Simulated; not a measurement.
## Ti2AlC: band-structure calculation

- system: Ti2AlC (P4mm, 4 atoms in the cell)
- method: DFT PBE, scalar-relativistic, plane waves, PAW, no spin polarisation

The structure was made by a generator, so it may or may not be a known phase.

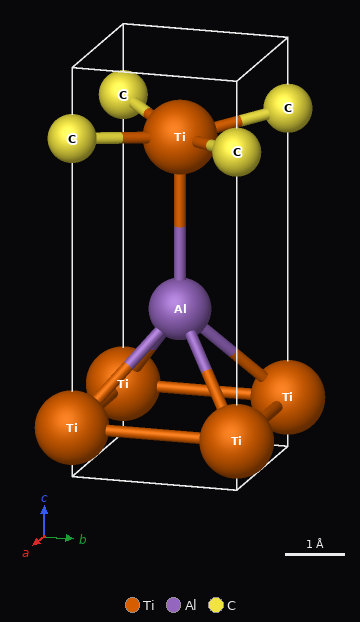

*The structure as given in the input (ball-and-stick view of the cell of the calculation, seen slightly off an axis). An atom can appear more than once, as a periodic image.*

### Summary

- outcome: converged
- space group (tolerance 0.01 Å): P4mm (99)
- electrons treated: 31
- free energy: −5788.4012 eV
- Fermi energy: 10.016 eV
- gap on the k-point mesh: none (metallic)
- pressure: −0.01 GPa
- largest force (length of the vector): 0.005 eV/Å
- hardware: 1 thread of Intel Xeon @ 2.50GHz (Skylake/Cascade Lake), 189 GiB of memory available, shared host
- wall time: 3.4 min
- peak memory: 0.68 GiB

### Input file
```yaml
crystal:
  lattice:
    - [2.935508276, 0.0, 0.0]
    - [0.0, 2.935508276, 0.0]
    - [0.0, 0.0, 7.2242486075]
  atoms:
    - { symbol: Ti, position: [0.5, 0.5, 0.7932446895] }
    - { symbol: Ti, position: [0.0, 0.0, 0.1197484632] }
    - { symbol: Al, position: [0.5, 0.5, 0.3732933793] }
    - { symbol: C, position: [0.0, 0.0, 0.826700298] }
basis:
  ecutwfc: 420
kpoints:
  mp_grid: { grid: [16, 16, 8] }
  band_path:
    path:
      - [[0.0, 0.0, 0.0], [0.0, 0.5, 0.0], [0.5, 0.5, 0.0], [0.0, 0.0, 0.0], [0.0, 0.0, 0.5], [0.0, 0.5, 0.5], [0.5, 0.5, 0.5], [0.0, 0.0, 0.5]]
      - [[0.0, 0.5, 0.0], [0.0, 0.5, 0.5]]
      - [[0.5, 0.5, 0.0], [0.5, 0.5, 0.5]]
    npoints: 14
hamiltonian:
  xc: pbe
scf:
  occupations: { method: gaussian, width: 0.1 }
  n_extra_bands: 10
output:
  forces: true
  stress: true
  eigenvalues: true
  populations: true
  dos: { projected: true, de: 0.02, nscf_kmesh: { grid: [20, 20, 10] } }
  bader: true
  write_density: true
  write_potential: true
  elf: true
  volumetric_format: npy
```

Launch command:
```bash
dft run input.yaml --threads 1 --pin off --max-ram 2560MiB --backend cpu --events-out ev --progress --plain --runs-dir out
```

### Output
```
scf.n_extra_bands = 10 over 16 filled bands (N_el = 31.0): the run solves 26 bands
Engine: dft, x86_64-unknown-linux-gnu
Pseudopotentials: kind: paw
Pseudopotential: Ti, paw, valence charge 12, recommended cutoff 420 eV (normal), Ti.paw
Pseudopotential: Al, paw, valence charge 3, recommended cutoff 420 eV (normal), Al.paw
Pseudopotential: C, paw, valence charge 4, recommended cutoff 420 eV (normal), C.paw
Functional definition: PBE
  parameter kappa = 0.804
  parameter beta = 0.06672455060314922
  exchange = pbe_x(kappa = kappa, mu = beta*pi^2/3)
  correlation = pbe_c(beta = beta)
Crystal: 4 atoms, lattice volume = 62.253 Å³
Basis set: ecut = 420 eV, 1189 PW (Γ), exchange–correlation on 40×40×100 points (8 copies of the dense FFT grid, shifted against one another)
Bands: 26, of which v1, the nominal top of the filled ones, is band 16 counted from 1 (15 counted from 0)
Symmetry: 8 space group operations
Space group: P4mm (ITA 99), of the structure as read, at distance tolerance 4.0e-5 Å
k-points: 225 of 2048 (time reversal used)
Non-local potential: Ti, projectors of the file, l = 0: 3, l = 1: 2, l = 2: 3, l = 3: 1
Non-local potential: Al, projectors of the file, l = 0: 2, l = 1: 2, l = 2: 1
Non-local potential: C, projectors of the file, l = 0: 2, l = 1: 2, l = 2: 1
PAW form: soft (Blöchl's): semilocal exchange-correlation on the pseudo side does not see the compensation charge
PAW one-centre angular grid: Ti, 590 points (default); XC on 64 Gauss nodes
PAW one-centre angular grid: Al, 110 points (default); XC on 64 Gauss nodes
PAW one-centre angular grid: C, 110 points (default); XC on 64 Gauss nodes
Initial density: superposition of atomic densities (neutral atoms: chi_scale 0, normalization atom), corrected by the library's trained network
Initial wavefunctions: pseudopotential atomic-orbital guess
Functional: x = pbe(κ = 0.804, μ = 0.2195149727645171), c = pbe(β = 0.06672455060314922)
SCF iter   1: F=—  HF=-5788.434503 eV  |F-HF|=—  |Δ(HF+E_count)|=         —  Δρ=8.85e-3  dr2=2.86e-1  ethr=1.77e-3  ⟨swp⟩=5.4  Hψ=25615  notcnv=0  defer=16
preconditioner: auto → Kerker (q_TF=auto, 2.429 Å⁻¹)  [metal: Δε(μ)=0.001 eV  Ē_g=6.729 eV  σ=0.100 eV  W_gap=0.01  n_scr=16 (ndim 8)  ℏωp=18.2 eV  f_vac=0.000  D(μ)=2.96/eV (n_scr^D=26)]
SCF iter   2: F=—  HF=-5788.417321 eV  |F-HF|=—  |Δ(HF+E_count)|=   1.72e-2  Δρ=5.61e-3  dr2=1.36e-1  ethr=9.24e-4  ⟨swp⟩=1.0  Hψ=7650  notcnv=0  defer=41
SCF iter   3: F=—  HF=-5788.401324 eV  |F-HF|=—  |Δ(HF+E_count)|=   1.60e-2  Δρ=1.00e-3  dr2=1.47e-3  ethr=4.38e-4  ⟨swp⟩=1.6  Hψ=5795  notcnv=0  defer=41
SCF iter   4: F=—  HF=-5788.401086 eV  |F-HF|=—  |Δ(HF+E_count)|=   2.37e-4  Δρ=2.55e-4  dr2=1.62e-4  ethr=4.74e-6  ⟨swp⟩=1.8  Hψ=7359  notcnv=0  defer=127
SCF iter   5: F=—  HF=-5788.401065 eV  |F-HF|=—  |Δ(HF+E_count)|=   2.17e-5  Δρ=7.48e-5  dr2=6.39e-6  ethr=5.23e-7  ⟨swp⟩=1.9  Hψ=6224  notcnv=0  defer=127
SCF iter   6: F=—  HF=-5788.401152 eV  |F-HF|=—  |Δ(HF+E_count)|=   8.75e-5  Δρ=2.24e-5  dr2=4.52e-7  ethr=2.06e-8  ⟨swp⟩=2.0  Hψ=6984  notcnv=0  defer=205
SCF iter   7: F=-5788.401152 eV  HF=-5788.401152 eV  |F-HF|=1.71e-8  |Δ(HF+E_count)|=   4.12e-8  Δρ=6.79e-6  dr2=4.26e-8  ethr=3.23e-10  ⟨swp⟩=11.9  Hψ=33963  notcnv=0
SCF 1 converged in 7 iterations: F = -5788.401152 eV  dr2 = 4.26e-8
  greatest PAW one-centre occupation: 0.999 electrons in one spin orbital (limit 2), on the Ti atom at site 0 (counted from 0), in its partial waves of l = 0
```

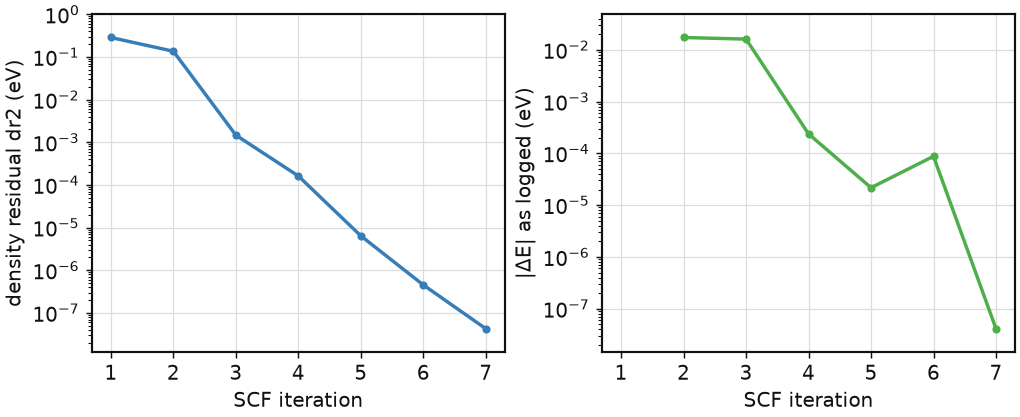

*Convergence of the self-consistent field: density residual dr2 and size of the energy change against the SCF iteration.*

The residual falls at every step.

```
NSCF: frozen V_eff on 129 k-points
NSCF: frozen V_eff on 396 k-points
SCF converged after 7 iterations
Free energy (F): -5788.401152 eV
Harris-Foulkes:  -5788.401152 eV  (|F-HF|=1.71e-8)
Internal energy: -5788.385121 eV  (E = F + TS)
E sigma→0 (E₀):  -5788.393136 eV
Entropy (-TS):   -0.016031 eV (-4.008 meV/atom)
Fermi energy:    10.016263 eV
--- Per-component energies (eV) ---
  E_band       = -362.533997
  E_kinetic    = 655.592221
  E_local      = -2939.404111  (includes V_loc(G=0)·N_el)
  E_nonlocal   = 52.080305
  E_hartree    = 1276.209642
  E_xc         = -282.897553
  E_vxc        = -332.634871  (∫ρ·V_xc dr)
  E_paw        = -2660.786331  (= ΣΔE_a)
  E_vpaw       = -350.582004  (= ΣTr[D̂ρ^β])
  E_aug_tail   = 0.000248  (compensation charges beyond the density's cutoff)
  E_ewald      = -1889.179541
  E_smearing   = -0.016031  (= −TS)
  E_closure    = -0.000000  (closes the sum)
  Σ components = -5788.401152   (vs F -5788.401152, Δ=0.00e0)
--- Forces (eV/Å), atoms counted from 1 ---
  atom   1  Ti     0.00000000    -0.00000000    -0.00048131
  atom   2  Ti     0.00000000     0.00000000    -0.00524758
  atom   3  Al     0.00000000     0.00000000     0.00163205
  atom   4  C      0.00000000     0.00000000     0.00422624
  max |Σ_I F_I| component: 1.29e-4 eV/Å
--- Stress (GPa, compression-positive) ---
        0.005339       0.000000      -0.000000
        0.000000       0.005339       0.000000
       -0.000000       0.000000      -0.026604
  P = ⅓ Tr σ = -0.0053 GPa (-0.053 kbar)
--- Band table (eV; the first three rows and the last of 225) ---
  k-point 0: bands = ["-46.6456", "-46.5614", "-23.0889", "-22.8586", "-22.7097", "-22.7097", "-22.6283", "-22.6283", "-1.2635", "2.6044", "5.6603", "8.2117", "8.9221", "9.1776", "9.7746", "10.1956", "10.1956", "12.3687", "12.5877", "12.5877", "12.7089", "12.7089", "13.0379", "13.8601", "17.3459", "18.4263"]
  k-point 1: bands = ["-46.6456", "-46.5614", "-23.0888", "-22.8586", "-22.7097", "-22.7097", "-22.6283", "-22.6283", "-1.2587", "2.5707", "5.7449", "8.0449", "8.9241", "9.3380", "9.7716", "10.1959", "10.1959", "12.3687", "12.5746", "12.5746", "12.7217", "12.7217", "13.0378", "13.7312", "17.4083", "18.4360"]
  k-point 2: bands = ["-46.6456", "-46.5614", "-23.0886", "-22.8589", "-22.7097", "-22.7097", "-22.6283", "-22.6283", "-1.2469", "2.4931", "5.9707", "7.7063", "8.9291", "9.6473", "9.7643", "10.1968", "10.1968", "12.3688", "12.5497", "12.5497", "12.7458", "12.7458", "13.0377", "13.4234", "17.5478", "18.4595"]
  k-point 224: bands = ["-46.5606", "-46.4927", "-23.0415", "-23.0415", "-22.9552", "-22.9071", "-22.9071", "-22.8391", "0.2683", "7.1669", "7.1669", "7.5303", "8.5927", "9.1200", "9.1200", "10.4781", "10.4781", "10.4835", "12.7310", "13.4796", "13.4796", "13.6478", "13.8000", "13.8468", "15.0740", "16.1112"]
--- Löwdin populations: 4 sites ---
  site symbol       q [e]
     0     Ti     11.2214
     1     Ti     11.4293
     2     Al      3.3215
     3      C      4.8551
  spilling = 0.005570 (of n_electrons = 31.000000)
--- Bader charges: 4 sites ---
  site symbol  charge [e]  shift [e]
     0     Ti      1.4305     0.0001
     1     Ti      0.8499     0.0001
     2     Al     -0.5021     0.0000
     3      C     -1.7784     0.0002
  estimated error of the sums over rays = 7.5e-4 e
```

### File bader_charges.tsv
```
# site	symbol	x_ang	y_ang	z_ang	partial_charge_e	electrons	volume_ang3	relative_density_drop	shared_charge_e	partial_wave_shift_e
# quadrature_error_electrons = 7.5e-4
0	Ti	1.4678	1.4678	5.7306	1.43053	20.56947	10.98	-	1.43053	0.00010
1	Ti	0.0000	0.0000	0.8651	0.84993	21.15007	13.39	-	0.84993	0.00009
2	Al	1.4678	1.4678	2.6968	-0.50205	13.50205	23.05	-	-0.50205	0.00000
3	C	0.0000	0.0000	5.9723	-1.77841	7.77841	14.83	-	-1.77841	0.00019
```

### File populations.tsv
```
# site	symbol	l	j	q
# orbitals = lowdin
# n_electrons = 31.000000
# spilling = 0.005570
0	Ti	0_3S	-	1.884461
0	Ti	0_4S	-	0.574083
0	Ti	1_3P	-	5.980450
0	Ti	2_3D	-	2.782433
1	Ti	0_3S	-	1.885220
1	Ti	0_4S	-	0.611919
1	Ti	1_3P	-	5.983206
1	Ti	2_3D	-	2.948938
2	Al	0_3S	-	1.055486
2	Al	1_3P	-	2.266037
3	C	0_2S	-	1.411549
3	C	1_2P	-	3.443539
```

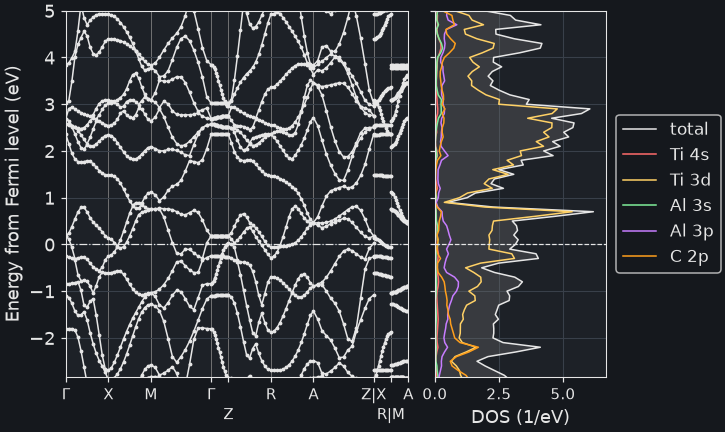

*Band structure along Γ–X–M–Γ–Z–R–A–Z|X–R|M–A and density of states (projected on Löwdin-orthogonalised atomic shells), with energies from the Fermi level.*

Bands cross the Fermi level: a metal at this level of theory.

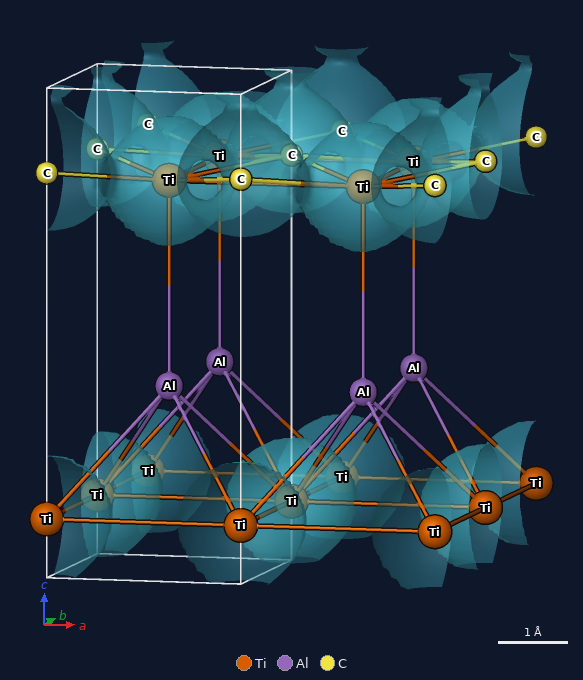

*Isosurface of the valence pseudo-density at 0.5 e/Å³ (cyan), seen slightly off an axis. Sticks mark near contacts. The outline is the cell set on symmetry axes.*

At this value the density is joined into sheets; it holds about 70 % of the electrons treated as valence (semicore included). It is pinched off along the Ti–Al (2.77 Å), Ti–Ti (2.94 Å) and Ti–Al (3.03 Å) contacts. On the grid the lowest density along these lines, outside the cores, is 0.6 e/Å³ (Ti–C, 2.09 Å), 0.22 e/Å³ (Ti–Al, 2.77 Å), 0.25 e/Å³ (Ti–Ti, 2.94 Å) and 0.16 e/Å³ (Ti–Al, 3.03 Å). Core electrons are frozen (PAW), so the fields are smoothed inside the atomic spheres.

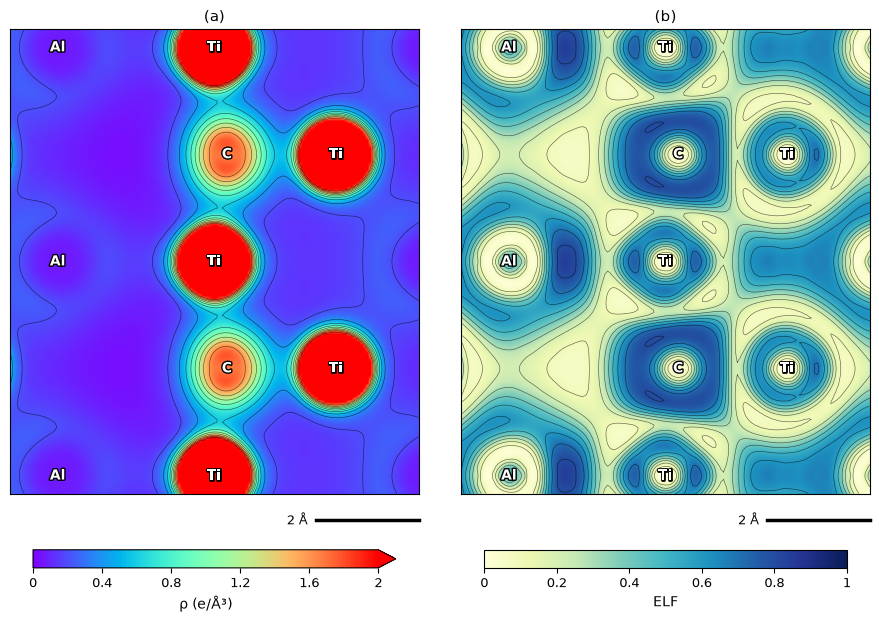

*(a) valence pseudo-density; (b) electron localisation function on the (110) plane of the conventional cell.*

The section cuts through Ti, Al and C sites. Ti–C (2.09 Å): ρ at the midpoint is about 0.6 e/Å³; the ELF is about 0.30 at the midpoint (no shared pair; the contact is polar). Ti–Al (3.03 Å): ρ is about 0.16 e/Å³ halfway; the ELF is about 0.65 at the midpoint. Away from the nuclei the density in this plane falls to 0.04 e/Å³ at its lowest.The strong features right at Ti lie inside the PAW spheres (semicore, d or f shells) and say nothing about bonding.
